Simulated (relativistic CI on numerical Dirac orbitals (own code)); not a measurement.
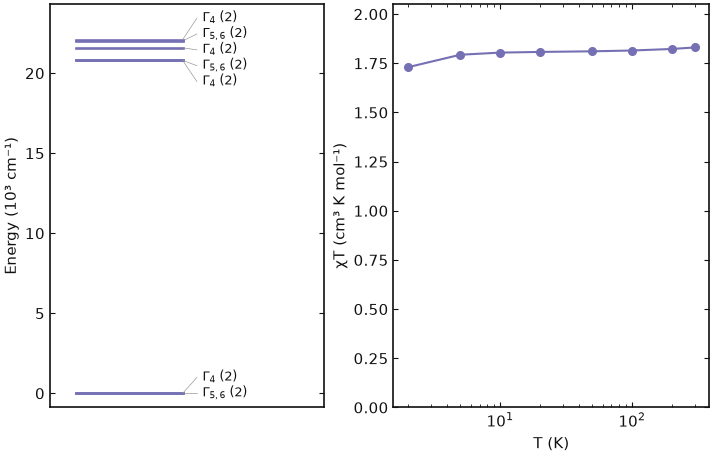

Mn⁴⁺ (3d³) in a field of D3d symmetry with 10Dq = 27,400, Dσ = 550, Dτ = −190 cm⁻¹. Labels give the double-group representation and, in brackets, the degeneracy; the lowest 7 of 60 levels are drawn. The calculation used relativistic CI on Dirac orbitals, KLI exchange-only orbitals, Breit term, model QED, valence Slater integrals scaled by 0.85. One open-shell configuration in a parametric field without covalency; powder susceptibility by Van Vleck's formula.

Question: What does the figure show?

Answer: The free ion's lowest level is ⁴F₃/₂. The ground level is Γ₅,₆, a Kramers doublet, with total spin S = 1.50 (from expectation values); its principal g values, for an effective spin of 1/2, are 0.00, 0.00 and 5.88. The next level lies at 1.7 cm⁻¹ (Γ₄). The field lowers the ground state by 31,300 cm⁻¹ against the free ion. χT is 1.73 cm³ K mol⁻¹ at 2 K, 1.81 at 50 K and 1.83 at 300 K, an effective moment of 3.83 μB at room temperature.
